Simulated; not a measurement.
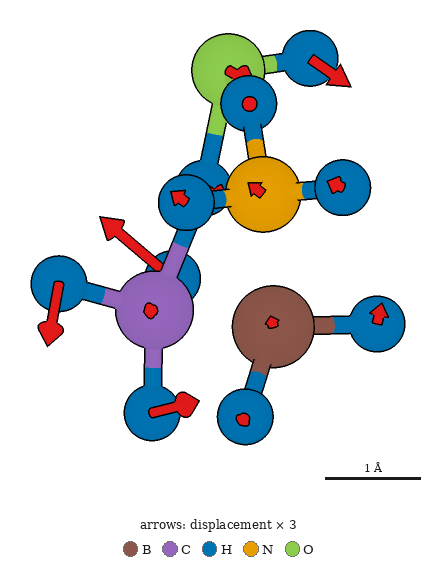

This is a constrained relaxation of CH10BNO. The starting structure is drawn; red arrows show the displacements, magnified 3 times. The two geometries are superimposed by the best rigid fit.

The picture is a ball-and-stick view, seen from a free direction.

The reaction that was planned forms B1–N6, H5–O8, C2–H7 and breaks B1–C2, H5–N6, H7–O8 (atoms numbered from 1 in input order).

Level of theory: RKS PBE0-D4/def2-SVP. Set-up: held fixed: the distance between atoms 1 (B) and 6 (N), the distance between atoms 5 (H) and 8 (O), the distance between atoms 2 (C) and 7 (H), the distance between atoms 1 (B) and 2 (C), the distance between atoms 5 (H) and 6 (N), the distance between atoms 7 (H) and 8 (O), counting from 1; force threshold 0.08 eV/Å; at most 120 steps.

Question: What happened in the run?

Answer: The optimiser took 6 steps. The largest move after the best rigid fit is that of an H atom, 0.36 Å. Largest moves by element: H 0.36 Å, O 0.14 Å, N 0.07 Å, C 0.06 Å, B 0.04 Å. Some distances before and after: B–H 1.178 → 1.217 Å, C–H 1.088 → 1.099 Å, H–N 1.008 → 1.019 Å, H–O 0.958 → 0.965 Å. Among the angles between lasting bonds that change: H–C–H 159.2° → 140.8°, H–C–H 93.7° → 110.0°, H–C–H 79.1° → 70.1°.

The PBE0-D4/def2-SVP run behind this (14 atoms in its input) took 11 s (wall time) on 4 threads (processor not recorded). The program was a development build.
